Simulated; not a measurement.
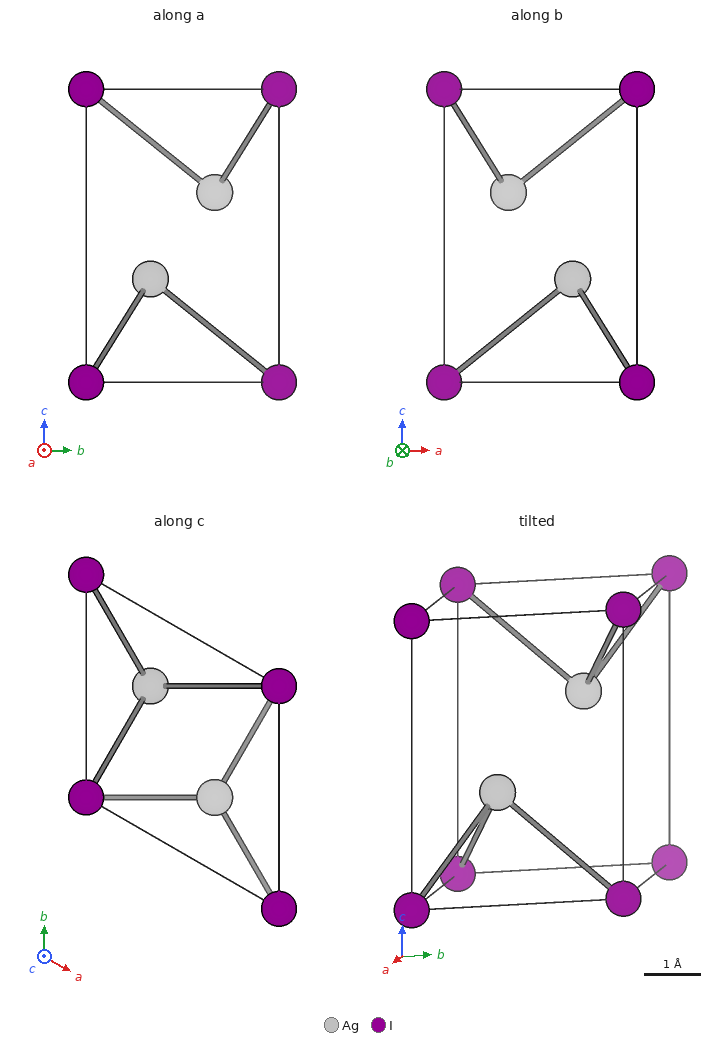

Crystal structure, ball-and-stick style, seen along the a axis, along the b axis, along the c axis and slightly off an axis. The conventional unit cell is outlined; an atom on or near a face, edge or corner is repeated at each equivalent position.

Lattice parameters: a = 3.981 Å, b = 3.981 Å, c = 5.241 Å, α = 90.00°, β = 90.00°, γ = 120.00°.

Q: Reconstruct the structure as a table of Wyckoff sites, with free fractional coordinates to two decimals.

A: Space group P-3m1 (No. 164).
```csv
atom,site,x,y,z
Ag,2d,0.6667,0.3333,0.35
I,1a,0.00,0.00,0.00
```

The structure was taken from a structure type filled with these elements by a generator (whether the compound takes this form wasn't checked). Earlier steps of the study may have refined or changed the cell and positions. It went into a calculation with the program.

Timing: the run behind this (3 atoms in its input, 2 SCF iterations) took 11 min on one thread (processor not recorded). The program was a development build.
